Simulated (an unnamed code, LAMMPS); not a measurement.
## A ladder of settings on liquid Al48Cu52 (at. %) at 1200 K (61 atoms)

One fixed geometry of liquid Al48Cu52 (at. %) at 1200 K (61 atoms) is solved on a ladder of settings. A setting counts as converged where the r.m.s. difference of forces stays under 1 % of the r.m.s. force.

Method: Kohn-Sham DFT, PBE, PAW (set soft_2), plane waves, in the unnamed code.

### Step 1. Set-up

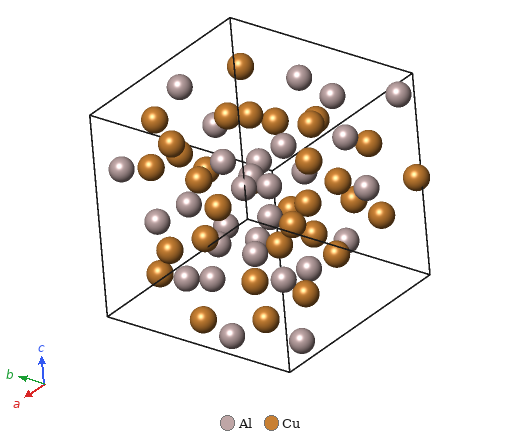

The cell as given, from a free direction (aluminium light grey, copper orange). Some periodic images of atoms are drawn too.

The cell holds 61 atoms: 29 Al and 32 Cu. Cell: a = 9.836 Å, b = 9.836 Å, c = 9.836 Å, α = 90.0°, β = 90.0°, γ = 90.0°. 61 atoms (29 Al, 32 Cu) placed at random at 4.85 g/cm³, melted at 1800 K for 10 ps at fixed volume with the EAM Al-Cu potential (Cai and Ye, Phys. Rev. B 54, 8398 (1996)). Snapshot at the end of a hold of 10 ps at 1200 K and zero pressure.

Before any run, some limits are plain. The starting topology of bonds comes from the classical model, and needn't be the one that DFT or experiment would give. The electron count is odd and the run has no spin polarisation.

### Step 2. How the cell was made

A classical potential makes the cell, at a small fraction of what the same run would cost in DFT.

This step: classical MD, EAM Al-Cu potential (Cai and Ye, Phys. Rev. B 54, 8398 (1996)) (LAMMPS 22 Jul 2025 - Update 4).

File in.lmp:

```
# melt-quench of Al29Cu32
units metal
atom_style atomic
boundary p p p
region box block 0 9.8783 0 9.8783 0 9.8783
create_box 2 box
mass 1 26.9815   # Al
mass 2 63.5460   # Cu
create_atoms 1 random 29 569830 NULL overlap 1.81 maxtry 2000
create_atoms 2 random 32 569837 NULL overlap 1.81 maxtry 2000
pair_style eam/alloy
pair_coeff * * AlCu.eam.alloy Al Cu
neigh_modify delay 0 every 1 check yes
thermo_style custom step time temp pe press density
thermo_modify norm yes
timestep 0.002
thermo 100
min_style cg
minimize 1e-4 1e-4 200 2000
reset_timestep 0
velocity all create 1800 569831 mom yes dist gaussian
fix lim all nve/limit 0.05
fix lan all langevin 1800 1800 0.2 569832 zero yes
thermo 500
run 1000 post no
unfix lim
unfix lan
thermo 833
fix md all nvt temp 1800 1800 0.2
run 5000 post no
unfix md
thermo 833
fix md all npt temp 1800 1200 0.2 iso 0 0 2
run 2500 post no
unfix md
compute msd all msd com yes
thermo 1250
fix md all npt temp 1200 1200 0.2 iso 0 0 2
run 5000 post no
print "== T1200: mean square displacement over the hold $(c_msd[4]:%.2f) A^2"
unfix md
uncompute msd
write_dump all custom T1200.dump id type xs ys zs modify sort id
```

Launch:

```console
lmp -in in.lmp -log none -nocite
```

Numbers of over 12 decimals in the logs are rounded to 6 here.

What it wrote:

```text
LAMMPS (22 Jul 2025 - Update 4)
Created orthogonal box = (0 0 0) to (9.8783 9.8783 9.8783)
Created 29 atoms
Created 32 atoms
   Step          Time           Temp          PotEng         Press         Density
         0   0              0             -1.7641709      463081.88      4.8509563
        65   0.13           0             -3.5061612     -83099.533      4.8509563
Minimization stats:
  Stopping criterion = energy tolerance
  Energy initial, next-to-last, final =
     -1.76417094692695  -3.50590600295102  -3.50616120990407
  Force two-norm initial, final = 63.548784 0.27013918
[... 15 lines left out ...]
   Step          Time           Temp          PotEng         Press         Density
[... 5 lines left out ...]
   Step          Time           Temp          PotEng         Press         Density
[... 2 lines left out ...]
     10000   20             1153.8602     -3.3716107     -4264.109       4.9029181
     11250   22.5           1272.3563     -3.3784224      11855.743      5.0206133
     12500   25             1314.6595     -3.338324      -6107.0681      4.8064643
     13500   27             923.54114     -3.3756956     -5393.1784      4.9139927
== T1200: mean square displacement over the hold 20.74 A^2
```

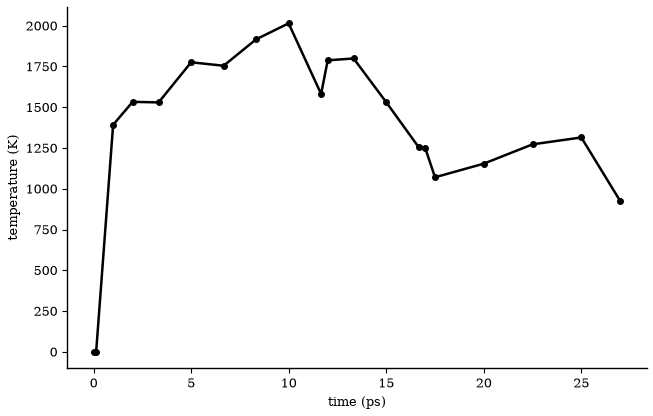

Temperature, plotted against time.

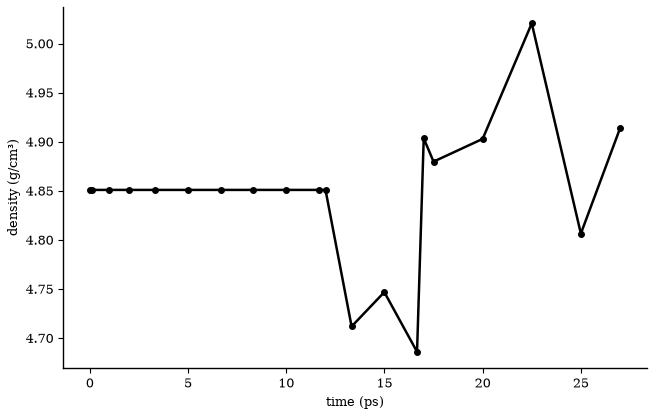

Density against time.

### Step 3. Plane-wave single point

This run is the reference for what follows, at a cutoff of 420 eV.

File input.yaml:

```yaml
crystal:
  lattice:
    - [9.83588, 0.0, 0.0]
    - [0.0, 9.83588, 0.0]
    - [0.0, 0.0, 9.83588]
  atoms:
    - { symbol: Al, position: [0.60254, 0.81881, 0.41464] }
    - { symbol: Al, position: [0.33026, 0.83415, 0.49003] }
    - { symbol: Al, position: [0.81719, 0.06895, 0.0483] }
    - { symbol: Al, position: [0.09711, 0.55841, 0.8704] }
    - { symbol: Al, position: [0.62454, 0.38483, 0.75948] }
    - { symbol: Al, position: [0.51362, 0.52831, 0.59008] }
    - { symbol: Al, position: [0.43499, 0.08984, 0.35476] }
    - { symbol: Al, position: [0.6897, 0.59906, 0.31999] }
    - { symbol: Al, position: [0.95926, 0.34073, 0.06665] }
    - { symbol: Al, position: [0.60157, 0.72382, 0.07054] }
    - { symbol: Al, position: [0.7929, 0.46036, 0.4988] }
    - { symbol: Al, position: [0.48737, 0.90892, 0.91615] }
    - { symbol: Al, position: [0.72952, 0.06735, 0.3644] }
    - { symbol: Al, position: [0.64842, 0.11298, 0.79562] }
    - { symbol: Al, position: [0.30591, 0.71808, 0.05324] }
    - { symbol: Al, position: [0.87653, 0.95088, 0.68522] }
    - { symbol: Al, position: [0.05932, 0.03956, 0.91245] }
    - { symbol: Al, position: [0.10584, 0.32104, 0.64449] }
    - { symbol: Al, position: [0.36356, 0.56735, 0.30543] }
    - { symbol: Al, position: [0.5992, 0.63341, 0.85934] }
    - { symbol: Al, position: [0.22198, 0.129, 0.50255] }
    - { symbol: Al, position: [0.94953, 0.57741, 0.28123] }
    - { symbol: Al, position: [0.44049, 0.45715, 0.06254] }
    - { symbol: Al, position: [0.04188, 0.96977, 0.1829] }
    - { symbol: Al, position: [0.13764, 0.74675, 0.2999] }
    - { symbol: Al, position: [0.88314, 0.21265, 0.54263] }
    - { symbol: Al, position: [0.23794, 0.5623, 0.60001] }
    - { symbol: Al, position: [0.22042, 0.27719, 0.91714] }
    - { symbol: Al, position: [0.85076, 0.79638, 0.45551] }
    - { symbol: Cu, position: [0.33704, 0.87801, 0.25467] }
    - { symbol: Cu, position: [0.89326, 0.21714, 0.83503] }
    - { symbol: Cu, position: [0.61573, 0.8361, 0.66775] }
    - { symbol: Cu, position: [0.46398, 0.00244, 0.59691] }
    - { symbol: Cu, position: [0.02115, 0.01014, 0.48947] }
    - { symbol: Cu, position: [0.93369, 0.73573, 0.78117] }
    - { symbol: Cu, position: [0.82107, 0.8318, 0.17339] }
    - { symbol: Cu, position: [0.4071, 0.28563, 0.68242] }
    - { symbol: Cu, position: [0.30351, 0.99386, 0.05197] }
    - { symbol: Cu, position: [0.34049, 0.77652, 0.73865] }
    - { symbol: Cu, position: [0.76968, 0.82954, 0.9122] }
    - { symbol: Cu, position: [0.03976, 0.71534, 0.07109] }
    - { symbol: Cu, position: [0.00683, 0.59038, 0.58742] }
    - { symbol: Cu, position: [0.38289, 0.47594, 0.81595] }
    - { symbol: Cu, position: [0.8781, 0.47272, 0.81389] }
    - { symbol: Cu, position: [0.37514, 0.3384, 0.44363] }
    - { symbol: Cu, position: [0.08283, 0.40262, 0.39288] }
    - { symbol: Cu, position: [0.1699, 0.82217, 0.88904] }
    - { symbol: Cu, position: [0.03805, 0.21122, 0.25543] }
    - { symbol: Cu, position: [0.30392, 0.26124, 0.17737] }
    - { symbol: Cu, position: [0.57886, 0.3481, 0.33216] }
    - { symbol: Cu, position: [0.58923, 0.95918, 0.14191] }
    - { symbol: Cu, position: [0.29401, 0.03474, 0.78437] }
    - { symbol: Cu, position: [0.47724, 0.166, 0.9552] }
    - { symbol: Cu, position: [0.12893, 0.82899, 0.626] }
    - { symbol: Cu, position: [0.15929, 0.49992, 0.14104] }
    - { symbol: Cu, position: [0.6881, 0.36894, 0.00931] }
    - { symbol: Cu, position: [0.60873, 0.19828, 0.14635] }
    - { symbol: Cu, position: [0.72916, 0.64461, 0.64657] }
    - { symbol: Cu, position: [0.61683, 0.23449, 0.557] }
    - { symbol: Cu, position: [0.8281, 0.60462, 0.01099] }
    - { symbol: Cu, position: [0.81657, 0.30535, 0.27794] }
kpoints:
  mp_grid: { grid: [2, 2, 2] }
hamiltonian:
  xc: pbe
scf:
  occupations: { method: methfessel_paxton, width: 0.15 }
output:
  forces: true
  stress: true
  populations: true
  dos:
    method: { smearing: { sigma: 0.15 } }
    de: 0.1
    projected: { site_lists: { Al: [Al], Cu: [Cu] } }
  eigenvalues: true
  bader: true
  write_density: true
  write_potential: true
  volumetric_format: npy
```

Launch:

```console
dft run input.yaml --threads 4 --pin off --max-ram 8192MiB --backend cpu --events-out ev --progress --plain --runs-dir out
```

What it wrote:

```text
Engine: dft, x86_64-unknown-linux-gnu
Pseudopotentials: kind: paw
Pseudopotential: Al, paw, valence charge 3, recommended cutoff 420 eV (normal), Al.paw
Pseudopotential: Cu, paw, valence charge 19, recommended cutoff 420 eV (normal), Cu.paw
[... 5 lines on functional and potentials left out ...]
Crystal: 61 atoms, lattice volume = 951.568 Å³
Basis set: ecut = 420 eV, 18805 PW (Γ), exchange–correlation on 144×144×144 points (8 copies of the dense FFT grid, shifted against one another)
Bands: 417, of which v1, the nominal top of the filled ones, is band 348 counted from 1 (347 counted from 0)
Symmetry: 1 space group operations
Space group: P1 (ITA 1), of the structure as read, at distance tolerance 9.8e-5 Å
k-points: 8
[... 5 lines on functional and potentials left out ...]
Initial density: superposition of atomic densities (neutral atoms: chi_scale 0, normalization atom), corrected by the library's trained network
Initial wavefunctions: pseudopotential atomic-orbital guess
Functional: x = pbe(κ = 0.804, μ = 0.219515), c = pbe(β = 0.066725)
SCF iter   1: F=—  HF=-227584.920358 eV  |F-HF|=—  |Δ(HF+E_count)|=         —  Δρ=3.41e-3  dr2=2.49e-1  ethr=1.77e-3  ⟨swp⟩=5.8  Hψ=12708  notcnv=0  defer=45
preconditioner: auto → Kerker (q_TF=auto, 2.589 Å⁻¹)  [metal: Δε(μ)=0.037 eV  Ē_g=6.520 eV  σ=0.150 eV  W_gap=0.20  n_scr=256 (ndim 8)  ℏωp=25.2 eV  f_vac=0.000  D(μ)=16.81/eV (n_scr^D=80)]
SCF iter   2: F=—  HF=-227584.907990 eV  |F-HF|=—  |Δ(HF+E_count)|=   1.24e-2  S|Δr|=    0.00e0  Δρ=1.49e-3  dr2=9.85e-2  ethr=3.58e-5  ⟨swp⟩=1.1  Hψ=3844  notcnv=0  defer=45
SCF iter   3: F=—  HF=-227584.901249 eV  |F-HF|=—  |Δ(HF+E_count)|=   6.74e-3  S|Δr|=    0.00e0  Δρ=1.38e-3  dr2=3.95e-2  ethr=1.42e-5  ⟨swp⟩=2.1  Hψ=4144  notcnv=0  defer=45
SCF iter   4: F=—  HF=-227584.895972 eV  |F-HF|=—  |Δ(HF+E_count)|=   5.28e-3  S|Δr|=    0.00e0  Δρ=2.48e-4  dr2=2.98e-3  ethr=5.69e-6  ⟨swp⟩=2.0  Hψ=4215  notcnv=0  defer=45
SCF iter   5: F=—  HF=-227584.895710 eV  |F-HF|=—  |Δ(HF+E_count)|=   2.62e-4  S|Δr|=    0.00e0  Δρ=2.08e-4  dr2=4.19e-4  ethr=4.29e-7  ⟨swp⟩=2.8  Hψ=5289  notcnv=0  defer=45
SCF iter   6: F=—  HF=-227584.895660 eV  |F-HF|=—  |Δ(HF+E_count)|=   5.00e-5  S|Δr|=    0.00e0  Δρ=1.24e-4  dr2=1.15e-4  ethr=6.03e-8  ⟨swp⟩=2.0  Hψ=5656  notcnv=0  defer=45
SCF iter   7: F=—  HF=-227584.895637 eV  |F-HF|=—  |Δ(HF+E_count)|=   2.34e-5  S|Δr|=    0.00e0  Δρ=3.18e-5  dr2=2.24e-5  ethr=1.65e-8  ⟨swp⟩=2.0  Hψ=5667  notcnv=0  defer=45
SCF iter   8: F=—  HF=-227584.896305 eV  |F-HF|=—  |Δ(HF+E_count)|=   6.68e-4  S|Δr|=    0.00e0  Δρ=1.71e-5  dr2=2.58e-6  ethr=3.22e-9  ⟨swp⟩=2.0  Hψ=4943  notcnv=0  defer=47
SCF iter   9: F=—  HF=-227584.896305 eV  |F-HF|=—  |Δ(HF+E_count)|=   1.93e-7  S|Δr|=    0.00e0  Δρ=9.39e-6  dr2=8.20e-7  ethr=3.71e-10  ⟨swp⟩=2.0  Hψ=5727  notcnv=0  defer=47
SCF iter  10: F=—  HF=-227584.896305 eV  |F-HF|=—  |Δ(HF+E_count)|=   1.13e-7  S|Δr|=    0.00e0  Δρ=3.69e-6  dr2=1.74e-7  ethr=1.18e-10  ⟨swp⟩=2.0  Hψ=5671  notcnv=0  defer=47
SCF iter  11: F=-227584.896305 eV  HF=-227584.896305 eV  |F-HF|=2.33e-8  |Δ(HF+E_count)|=   1.62e-8  S|Δr|=    0.00e0  Δρ=1.38e-6  dr2=2.76e-8  ethr=1.44e-11  ⟨swp⟩=11.8  Hψ=21830  notcnv=0
SCF 1 converged in 11 iterations: F = -227584.896305 eV  dr2 = 2.76e-8
  greatest PAW one-centre occupation: 1.000 electrons in one spin orbital (limit 2), on the Cu atom at site 48 (counted from 0), in its partial waves of l = 0
SCF converged after 11 iterations
Stability not checked: this state was not tested for a lower state beside it, because cold or Methfessel-Paxton smearing, or corrected tetrahedra, fill the levels in a way that the test cannot read (fill_not_monotonic; see scf.lower_state_search)
Free energy (F): -227584.896305 eV
Harris-Foulkes:  -227584.896305 eV  (|F-HF|=2.33e-8)
Internal energy: -227584.897491 eV  (E = F + TS)
E sigma→0 (E₀):  -227584.896601 eV
Entropy (-TS):   0.001186 eV (0.019 meV/atom)
Fermi energy:    10.484728 eV
Step filling:    the computed levels leave a gap of 0.0075 eV = 0.1 smearing widths at the electron count; against every level under it full and every level over it empty, smearing changes F+E_penalty+E_count by -1.551 meV and its σ→0 estimate by -1.848 meV
--- Per-component energies (eV) ---
  E_band       = -15041.203755
  E_kinetic    = 10218.822376
  E_local      = -197118.884328  (includes V_loc(G=0)·N_el)
  E_nonlocal   = 12782.589086
  E_hartree    = 89085.385694
  E_xc         = -3990.418124
  E_vxc        = -4500.425213  (∫ρ·V_xc dr)
  E_paw        = -66778.724003  (= ΣΔE_a)
  E_vpaw       = -14594.047250  (= ΣTr[D̂ρ^β])
  E_aug_tail   = 0.008905  (compensation charges beyond the density's cutoff)
  E_ewald      = -71783.677096
  E_smearing   = 0.001186  (= −TS)
  E_closure    = -0.000000  (closes the sum)
  Σ components = -227584.896305   (vs F -227584.896305, Δ=0.00e0)
--- Forces (eV/Å), atoms counted from 1 ---
  atom   1  Al    -1.58284813     0.99084914    -0.34320378
  atom   2  Al    -0.09921950    -0.44464760     0.07763712
  atom   3  Al    -0.32866438     0.30756071     0.13702105
  atom   4  Al     0.94203760    -0.03590345     0.15337306
  atom   5  Al     1.21899782    -0.93517443     1.14626223
  atom   6  Al    -0.99139946     0.56754993    -1.36984448
  atom   7  Al     0.93839204     0.46306917    -0.84298186
  atom   8  Al    -1.00783175    -0.16674881    -1.59549004
  atom   9  Al    -0.07596217     0.57962298    -1.00106685
  atom  10  Al    -0.09753900     0.17236251     3.45284623
  atom  11  Al     0.51152731    -1.09740295     0.64865043
  atom  12  Al     0.17551125    -0.03372590    -1.13966012
  atom  13  Al    -0.03507679    -0.13409596    -0.47622369
  atom  14  Al     0.52002505    -0.53051456    -0.81392793
[...]
atom  60  Cu    -0.29051642    -0.32647941     0.62336459
  atom  61  Cu    -0.20598377     0.31531666     0.04270578
  max |Σ_I F_I| component: 1.09e-5 eV/Å
--- Stress (GPa, compression-positive) ---
       -2.528498      -1.025595      -0.146339
       -1.025595      -2.541251       0.386006
       -0.146339       0.386006      -1.815230
  P = ⅓ Tr σ = -2.2950 GPa (-22.950 kbar)
--- Band table (eV; the first three rows and the last of 8) ---
  k-point 0: bands = ["-103.0204", "-102.8540", "-102.8098", "-102.7662", [... 401 levels ...], "15.4359", "15.4686", "15.5390", "15.5955", "15.6578", "15.7163", "15.7890", "15.8804", "15.9465", "15.9636", "16.0400", "16.1106"]
[...]
--- Löwdin populations: 61 sites ---
  site symbol       q [e]
     0     Al      3.2341
     1     Al      3.4054
     2     Al      3.3440
[...]
60     Cu     18.4983
  spilling = 0.006506 (of n_electrons = 695.000000)
--- Bader charges: 61 sites ---
  site symbol  charge [e]  shift [e] shared [e]
     0     Al      0.1633     0.0230     0.1633
     1     Al      1.1542     0.0020     1.1542
     2     Al      0.7744     0.0044     0.7744
[...]
60     Cu     -0.4609     0.0024    -0.4609
  maxima off the nuclei: 1, with 0.6856 electrons
  on the straight line to a nucleus their density falls by 6.6e-3 of itself; PAW files or a low cutoff
  can make one that falls by little (a run on other files and one at a higher cutoff tell): if they did, read the shared
  charge, to which what the maxima have on the atom's side is counted
  estimated error of the sums over rays = 7.7e-4 e
```

It took 3.8 min on 4 threads of Intel Xeon 6975P-C (Granite Rapids), shared host; peak memory 7.1 GiB; 15 min of CPU time.

Read from the output:

```
free energy                             : -227584.8963 eV
free energy per atom                    : -3730.8999 eV/atom
SCF cycles                              : 11
pressure                                : -2.295 GPa
r.m.s. force component                  : 0.7001 eV/Å
longest force                           : 3.459 eV/Å
Fermi energy                            : 10.48 eV
levels partly filled by over 2 per cent : 17
spilling of the projection              : 0.006506
```

The r.m.s. force component of 0.70 eV/Å and the pressure of -2.3 GPa set the scale for the differences below.

### Step 4. Γ point alone

Γ alone is the cheapest sampling; it is sound only if the cell is large enough.

input.yaml, the sections that differ from step 3:

```yaml
kpoints:
  mp_grid: { grid: [1, 1, 1] }
output:
  forces: true
  stress: true
  populations: intrinsic
  dos:
    method: { smearing: { sigma: 0.15 } }
    de: 0.1
    projected: { site_lists: { Al: [Al], Cu: [Cu] } }
  eigenvalues: true
# crystal, hamiltonian, scf: as in step 3
```

What it wrote:

```text
[...]
Crystal: 61 atoms, lattice volume = 951.568 Å³
Basis set: ecut = 420 eV, 18805 PW (Γ), exchange–correlation on 144×144×144 points (8 copies of the dense FFT grid, shifted against one another)
Bands: 417, of which v1, the nominal top of the filled ones, is band 348 counted from 1 (347 counted from 0)
Symmetry: 1 space group operations
[...]
k-points: 1
[...]
SCF iter   1: F=—  HF=-227579.158210 eV  |F-HF|=—  |Δ(HF+E_count)|=         —  Δρ=9.22e-3  dr2=1.80e0  ethr=1.77e-3  ⟨swp⟩=5.0  Hψ=1542  notcnv=0  defer=15
[...]
SCF iter  11: F=-227578.901080 eV  HF=-227578.901080 eV  |F-HF|=5.47e-8  |Δ(HF+E_count)|=   3.40e-8  S|Δr|=    0.00e0  Δρ=2.26e-6  dr2=5.15e-8  ethr=1.44e-11  ⟨swp⟩=9.0  Hψ=1787  notcnv=0
SCF 1 converged in 11 iterations: F = -227578.901080 eV  dr2 = 5.15e-8
[...]
SCF converged after 11 iterations
[...]
Free energy (F): -227578.901080 eV
[...]
Internal energy: -227578.904747 eV  (E = F + TS)
E sigma→0 (E₀):  -227578.901997 eV
Entropy (-TS):   0.003666 eV (0.060 meV/atom)
Fermi energy:    10.105474 eV
[...]
--- Forces (eV/Å), atoms counted from 1 ---
  atom   1  Al    -1.46224125     1.01106273    -0.17722559
  atom   2  Al    -0.25404222    -0.31966512    -0.05271288
  atom   3  Al    -0.24420581     0.20676082    -0.09285066
  atom   4  Al     1.19073505     0.08896425     0.26737442
  atom   5  Al     0.86422909    -0.53489512     1.16153096
  atom   6  Al    -0.82258627     0.52141597    -1.25189709
  atom   7  Al     0.96882970     0.40132695    -0.58291272
  atom   8  Al    -0.90870757    -0.21842389    -1.61849657
  atom   9  Al     0.02030970     0.59682375    -1.12309526
  atom  10  Al     0.06405336     0.07154752     3.43936779
  atom  11  Al     0.13190131    -0.62097606     0.56774381
  atom  12  Al     0.43234764    -0.31583118    -1.02878803
  atom  13  Al    -0.08258213    -0.08772066    -0.12687991
  atom  14  Al     0.65220507    -0.81633420    -0.74948972
[...]
atom  60  Cu    -0.24204236    -0.34093797     0.70688632
  atom  61  Cu    -0.35495560     0.46908461     0.13570682
  max |Σ_I F_I| component: 1.57e-5 eV/Å
--- Stress (GPa, compression-positive) ---
       -3.012035      -0.204646      -0.119876
       -0.204646      -2.553294       0.326942
       -0.119876       0.326942      -1.144319
  P = ⅓ Tr σ = -2.2365 GPa (-22.365 kbar)
--- Band table (eV) ---
[...]
--- intrinsic populations: 61 sites ---
  site symbol       q [e]
     0     Al      3.3141
     1     Al      3.5649
     2     Al      3.4482
[...]
60     Cu     18.5483
  spilling = 0.000000 (of n_electrons = 695.000000)
```

Wall time 7.6 s (4 threads); peak memory 1.6 GiB; 27 s of CPU time.

Forces differ from the reference by 148 meV/Å r.m.s., 21 % of their size, far over a tolerance of 1 %; the energy by +98 meV/atom and the pressure by +0.058 GPa. The setting is coarser than the default on purpose.

(Part 1 of 2 ends here.)

[Logs are printed without paths, hosts, clocks, repeated set-up lines and the standing remarks that a program may print on its own settings, such as how far it seeks lower states.]

[Hosts, paths, dates, database ids (printed as entryN), source tags and the programs' standing remarks are cut or masked in the printed files.]
